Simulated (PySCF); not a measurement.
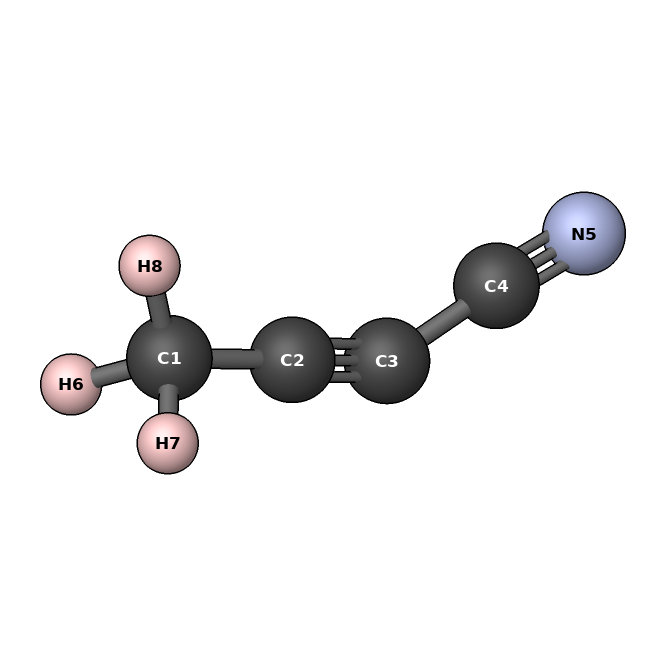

The questions are on isotropic NMR shieldings of the C atoms. Geometry: a frame of a GFN2-xTB molecular-dynamics simulation, not a minimum. Level of theory: GIAO PBE0/pcSseg-1 NMR shielding, non-relativistic, gas phase (PySCF 2.14.0).

List the isotropic NMR shieldings of the C atoms.

```json
{"atom": "C1", "σ (ppm)": "185.6"}
{"atom": "C2", "σ (ppm)": "75.2"}
{"atom": "C3", "σ (ppm)": "117.9"}
{"atom": "C4", "σ (ppm)": "80.3"}
```

Timing: the PBE0/pcSseg-1 NMR shielding run behind this (8 atoms in its input) took 12 s on one thread (processor not recorded).
